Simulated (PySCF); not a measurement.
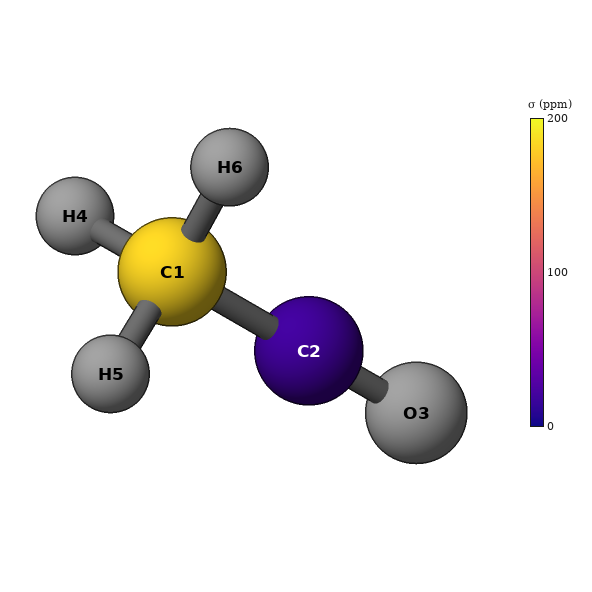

Atoms are coloured by their isotropic NMR shieldings (C only, the others grey). Charge +1, singlet. The geometry was computed by an optimisation with PBE0-D3(BJ)/def2-SVP. No frequency run is at hand to confirm it as a minimum. Method: GIAO PBE0/pcSseg-1 NMR shielding, non-relativistic, IEF-PCM acetonitrile (PySCF 2.14.0).

List the isotropic NMR shieldings of the C atoms.

```csv
atom,σ (ppm)
C1,183.5
C2,20.9
```

The PBE0/pcSseg-1 NMR shielding run behind this (6 atoms in its input) took 7.6 s (wall time) on one thread (processor not recorded).
